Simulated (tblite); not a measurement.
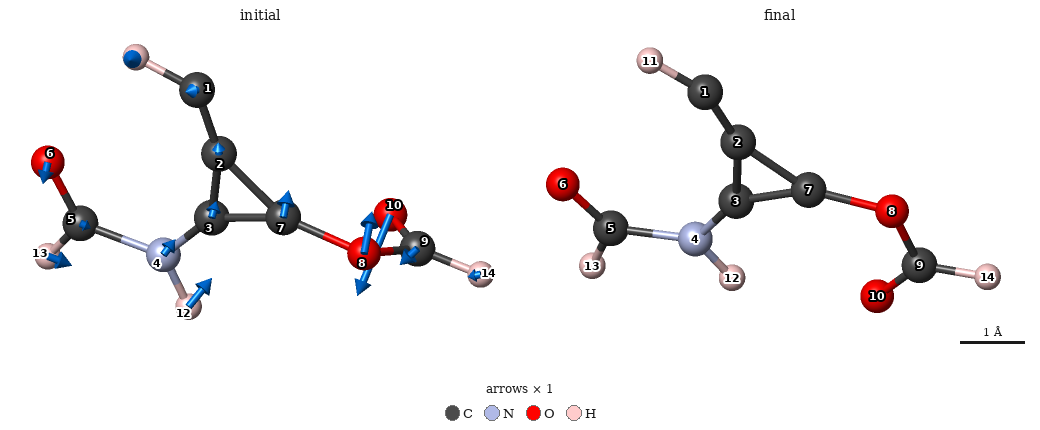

The structure of C6H4NO3 (multiplicity 2) before (left) and after (right) a relaxation, at one scale. The blue arrows give the displacements, at their true length.

Style: ball-and-stick. Shown from a free direction.

Theory: GFN2-xTB geometry optimisation, gas phase in tblite 0.8.0. 

What changed between the two?

Over 84 geometry steps the energy falls by 28.9 kcal/mol. O10 moves most after the best rigid fit: 1.39 Å. Largest moves by element: O 1.39 Å, H 0.59 Å, C 0.46 Å, N 0.31 Å. Among the contacts that change: O8–C9 1.416 → 1.332 Å, C9–O10 1.273 → 1.199 Å, C2–C3 1.455 → 1.528 Å, C3–N4 1.422 → 1.352 Å. Among the angles between lasting bonds that change: C2–C1–H11 123.1° → 147.4°, O8–C9–H14 117.5° → 108.9°, C1–C2–C7 147.6° → 153.6°. Among other motions, torsion angles change about C7–O8 by about 60°.

The GFN2-xTB geometry optimisation behind this (14 atoms in its input) took 0.57 s of wall time on one thread of AMD EPYC 7B13, with a peak memory of 0.18 GiB. The host was shared with other jobs.
